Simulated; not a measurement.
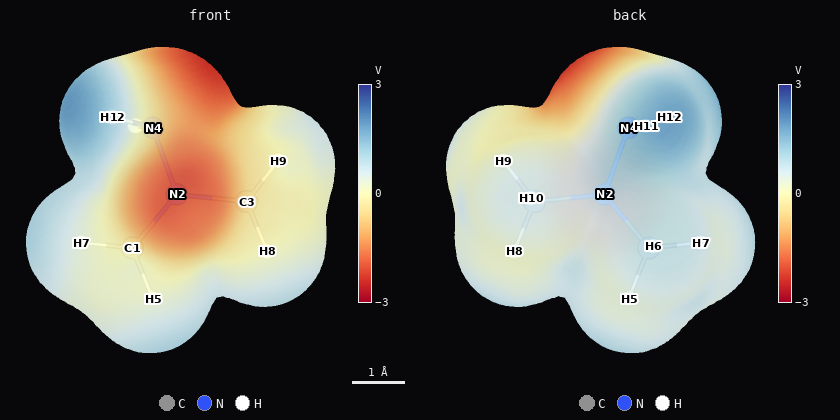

Figure 1: C2H8N2 (SMILES CN(C)N). The electrostatic potential painted on the density surface at 0.004 e/bohr³, seen from the front and from behind; the colour scale runs from red (negative) to blue (positive).

Geometry: PBE0-D4/def2-TZVP.

Theory: isolated molecule in a Gaussian basis; Hartree-Fock.

```tsv
atom	x (Å)	y (Å)	z (Å)
C	-0.9528	-0.7992	-0.0478
N	-0.0543	0.2049	0.4718
C	1.3290	-0.1610	0.2852
N	-0.2732	1.4766	-0.0988
H	-0.7589	-1.7594	0.4357
H	-0.8449	-0.9352	-1.1408
H	-1.9862	-0.5144	0.1619
H	1.5275	-1.1054	0.7966
H	1.9638	0.6156	0.7097
H	1.5959	-0.2853	-0.7803
H	-0.4342	1.3953	-1.1064
H	-1.1115	1.8675	0.3131
```

Describe the electrostatic potential map.

The most negative region (about −2.3 V) lies over N4, the most positive (about +1.9 V) over H11 and H12. N4 is a likely acceptor of a hydrogen bond.

How polar is the molecule by this calculation?

Its dipole moment is 1.76 D.

The run behind this (12 atoms in its input) took 6.9 s of wall time on one thread of Arm Neoverse V1. The command was `dft run input.yaml --threads 1 --pin off --max-ram 2610MiB --events-out events.jsonl --progress --plain --runs-dir runs`. The host was shared, so the time is rough. The program was a development build.
